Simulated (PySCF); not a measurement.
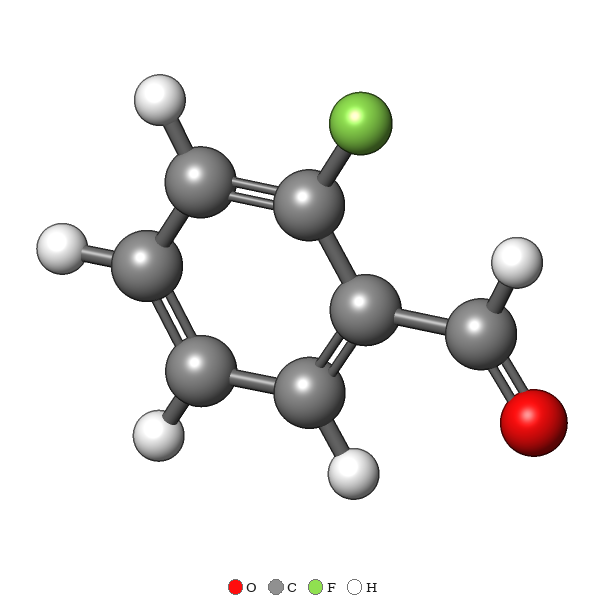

The picture comes from a calculation with PySCF.

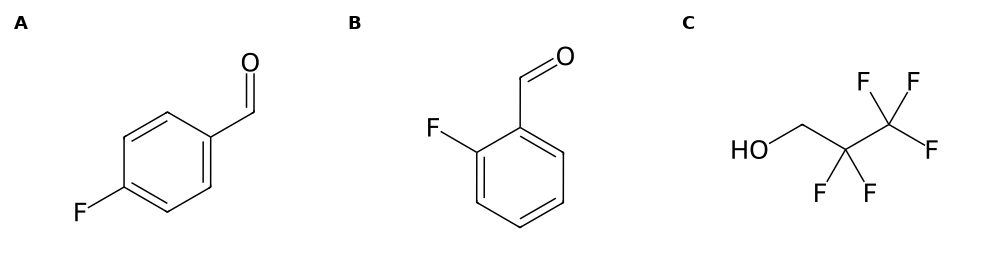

Which structural formula matches the 3D model?

B, `O=Cc1ccccc1F`.

Timing: 3 timed runs behind this (inputs of 12 to 14 atoms) took 44 to 62 s of wall time each, on one thread (processor not recorded).
